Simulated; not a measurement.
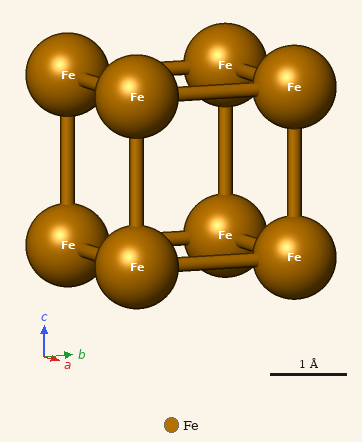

Fig. 1: The structure (ball-and-stick view of the cell of the calculation, seen slightly off an axis).

Run report: Fe, single-point calculation

The run: single-point calculation of Fe (1 atom in the cell). Method and program: DFT, RPBE, plane waves (420 eV) with PAW, scalar-relativistic, no spin polarisation.

Input file
```yaml
crystal:
  lattice:
    - [2.2879948557, 0.0, 0.0]
    - [0.0, 2.2879948557, 0.0]
    - [0.0, 0.0, 2.2879948557]
  atoms:
    - { symbol: Fe, position: [0.0, 0.0, 0.0] }
hamiltonian:
  xc: rpbe
  pseudopotentials:
    kind: paw
    paw:
      Fe: "pseudopotentials/Fe.paw"
basis:
  ecutwfc: 420
  fft_grid_basis: typed
kpoints:
  mp_grid: { grid: [22, 22, 22], shift: [0, 0, 0] }
magnetization:
  spin_polarized: false
scf:
  occupations: { method: fermi_dirac, width: 0.1 }
output:
  write_density: true
  write_potential: true
  elf: true
  volumetric_format: npy
```

Machine: 2 threads of Intel Xeon @ 2.90GHz (Ice Lake), 10 GiB of memory available, shared host.

Launch command:
```bash
dft run input.yaml --threads 2 --pin off --max-ram 5120MiB --backend cpu --events-out ev --progress --plain --runs-dir out
```

Log
```
Engine: dft, x86_64-unknown-linux-gnu
Pseudopotentials: kind: paw
Pseudopotential: Fe, paw, valence charge 16, recommended cutoff 420 eV (normal), [file]
Functional definition: RPBE
  parameter kappa = 0.804
  parameter beta = 0.06672455060314922
  exchange = rpbe_x(kappa = kappa, mu = beta*pi^2/3)
  correlation = pbe_c(beta = beta)
Crystal: 1 atoms, lattice volume = 11.977 Å³
Basis set: ecut = 420 eV, 251 PW (Γ)
Bands: 12, of which v1, the nominal top of the filled ones, is band 8 counted from 1 (7 counted from 0)
Symmetry: 48 space group operations
Space group: Pm-3m (ITA 221), of the structure as read, at distance tolerance 2.3e-5 Å
k-points: 364 of 10648
Non-local potential: Fe, projectors of the file, l = 0: 3, l = 1: 2, l = 2: 3, l = 3: 1
PAW form: soft (Blöchl's): semilocal exchange-correlation on the pseudo side does not see the compensation charge
PAW frozen core: Fe, regenerated for the run's functional, and the local potential with it (the file was generated under x = pbe(κ = 0.804, μ = 0.2195149727645171), c = pbe(β = 0.06672455060314922))
PAW one-centre angular grid: Fe, 590 points (default); XC on 64 Gauss nodes
Initial density: superposition of atomic densities (neutral atoms: chi_scale 0, normalization atom), corrected by the library's trained network
Initial wavefunctions: pseudopotential atomic-orbital guess
Functional: x = rpbe, c = pbe(β = 0.06672455060314922)
SCF iter   1: F=—  HF=-4484.134260 eV  |F-HF|=—  |Δ(HF+E_count)|=         —  Δρ=3.08e-3  dr2=8.29e-4  ethr=1.77e-3  ⟨swp⟩=4.6  Hψ=21857  notcnv=0
preconditioner: auto → none  [metal: Δε(μ)=0.004 eV  Ē_g=9.497 eV  σ=0.100 eV  W_gap=0.01  n_scr=6 (ndim 8)  ℏωp=30.3 eV  f_vac=0.000  D(μ)=2.41/eV (n_scr^D=32)  sad-step TF]
SCF iter   2: F=—  HF=-4484.134262 eV  |F-HF|=—  |Δ(HF+E_count)|=   2.24e-6  Δρ=2.10e-3  dr2=4.21e-4  ethr=5.18e-6  ⟨swp⟩=2.2  Hψ=8897  notcnv=0
SCF iter   3: F=—  HF=-4484.134326 eV  |F-HF|=—  |Δ(HF+E_count)|=   6.41e-5  Δρ=1.82e-4  dr2=2.00e-6  ethr=2.63e-6  ⟨swp⟩=2.1  Hψ=5677  notcnv=0
SCF iter   4: F=—  HF=-4484.134320 eV  |F-HF|=—  |Δ(HF+E_count)|=   5.82e-6  Δρ=8.14e-5  dr2=4.73e-7  ethr=1.25e-8  ⟨swp⟩=2.1  Hψ=7178  notcnv=0
iter 5 did not close the SCF: its close was put off for the readings that it lacked (scf_convergence_deferred on its scf_iter line)
SCF iter   5: F=-4484.134320 eV  HF=-4484.134320 eV  |F-HF|=9.58e-10  |Δ(HF+E_count)|=   9.44e-8  Δρ=8.79e-6  dr2=3.52e-9  ethr=2.96e-9  ⟨swp⟩=2.4  Hψ=5647  notcnv=0
SCF iter   6: F=-4484.134320 eV  HF=-4484.134320 eV  |F-HF|=4.31e-10  |Δ(HF+E_count)|=   1.45e-9  Δρ=5.26e-6  dr2=1.71e-9  ethr=2.20e-11  ⟨swp⟩=1.1  Hψ=13147  notcnv=0
SCF 1 converged in 6 iterations: F = -4484.134320 eV  dr2 = 1.71e-9
  greatest PAW one-centre occupation: 1.000 electrons in one spin orbital (limit 2), on the Fe atom at site 0 (counted from 0), in its partial waves of l = 0
```

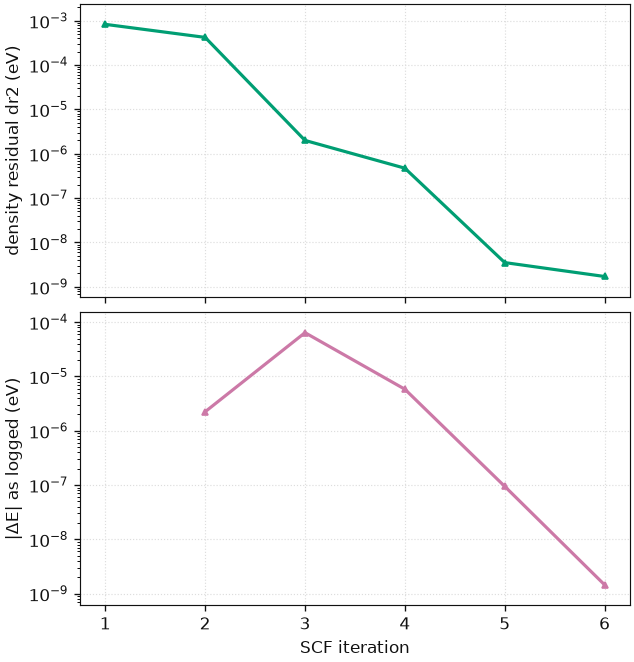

Fig. 2: Convergence of the self-consistent field: density residual dr2 and size of the energy change against the SCF iteration. The residual falls at every step.

```
SCF converged after 6 iterations
Free energy (F): -4484.134320 eV
Harris-Foulkes:  -4484.134320 eV  (|F-HF|=4.31e-10)
Internal energy: -4484.054449 eV  (E = F + TS)
E sigma→0 (E₀):  -4484.094384 eV
Entropy (-TS):   -0.079872 eV (-79.872 meV/atom)
Fermi energy:    17.700409 eV
--- Per-component energies (eV) ---
  E_band       = -228.208925
  E_kinetic    = 354.203099
  E_local      = -2212.512290  (includes V_loc(G=0)·N_el)
  E_nonlocal   = 217.031594
  E_hartree    = 932.305083
  E_xc         = -118.007406
  E_vxc        = -151.769134  (∫ρ·V_xc dr)
  E_paw        = -1371.367397  (= ΣΔE_a)
  E_vpaw       = -299.775681  (= ΣTr[D̂ρ^β])
  E_aug_tail   = 0.000830  (compensation charges beyond the density's cutoff)
  E_ewald      = -2285.659842
  E_core_change = -0.048119  (= ΣΔE_core)
  E_smearing   = -0.079872  (= −TS)
  E_closure    = -0.000000  (closes the sum)
  Σ components = -4484.134320   (vs F -4484.134320, Δ=0.00e0)
--- Band table (eV; the first three rows and the last of 364) ---
  k-point 0: bands = ["-69.5357", "-35.1987", "-35.1987", "-35.1987", "9.4793", "14.0313", "14.0313", "18.6525", "18.6525", "18.6525", "37.8412", "37.8412"]
  k-point 1: bands = ["-69.5340", "-35.2110", "-35.1977", "-35.1977", "9.5454", "14.0432", "14.0698", "18.6175", "18.6175", "18.6552", "36.9850", "37.9348"]
  k-point 2: bands = ["-69.5290", "-35.2467", "-35.1947", "-35.1947", "9.7413", "14.0781", "14.1834", "18.5167", "18.5167", "18.6632", "35.2887", "38.2119"]
  k-point 363: bands = ["-69.2929", "-35.6416", "-35.6416", "-35.6416", "14.3593", "14.3593", "14.3593", "19.7727", "19.7727", "30.2750", "30.9498", "30.9498"]
```

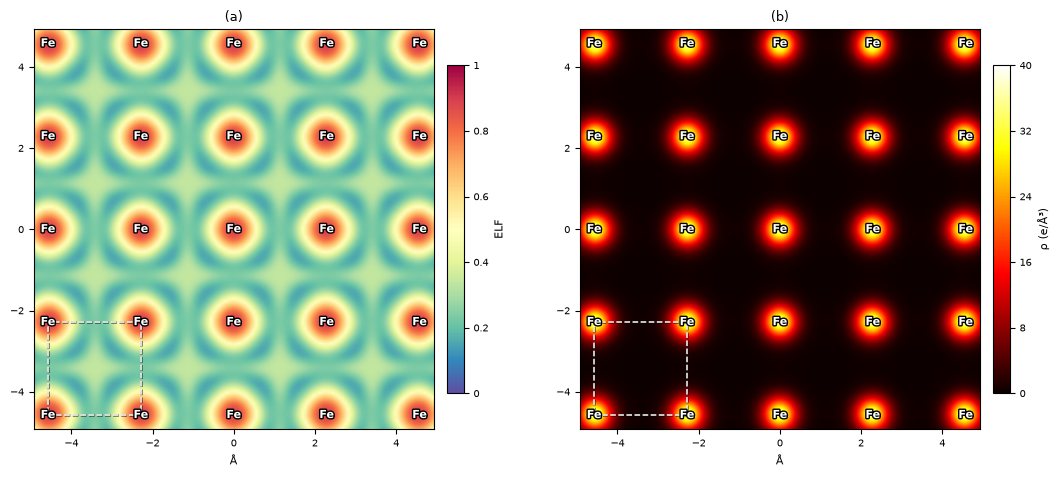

Fig. 3: (a) ELF; (b) valence charge density (pseudo) on the (010) plane of the conventional cell. The section cuts through Fe sites. Fe–Fe (2.29 Å): ρ at the midpoint is about 0.48 e/Å³; the ELF is about 0.25 at the midpoint; no shared electron pair. Away from the nuclei the density in this plane falls to 0.22 e/Å³ at its lowest. The strong features right at Fe lie inside the PAW spheres (semicore, d or f shells) and say nothing about bonding. In a PAW calculation such maps are meaningful between the atoms, not at the nuclei.

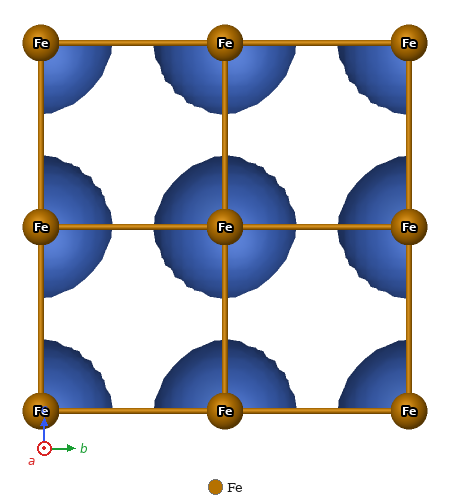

Fig. 4: Isosurface of the valence electron density at 0.8 e/Å³ (blue), seen along the a axis. Sticks mark near contacts. The outline is the cell set on symmetry axes. At this value the density breaks into separate islands; it holds about 80 % of the electrons treated as valence (semicore included). It is pinched off along the Fe–Fe (2.29 Å) contacts. On the grid the lowest density along these lines, outside the cores, is 0.48 e/Å³ (Fe–Fe, 2.29 Å).

Key numbers

| quantity | value |
| --- | --- |
| outcome | converged |
| space group (tolerance 0.01 Å) | Pm-3m (221) |
| electrons treated | 16 |
| free energy | −4484.1343 eV |
| Fermi energy | 17.700 eV |
| wall time | 1.6 s (CPU time 3 s) |
| peak memory | 0.39 GiB |

Remarks

The run has no spin polarisation, so a magnetic state may lie lower.
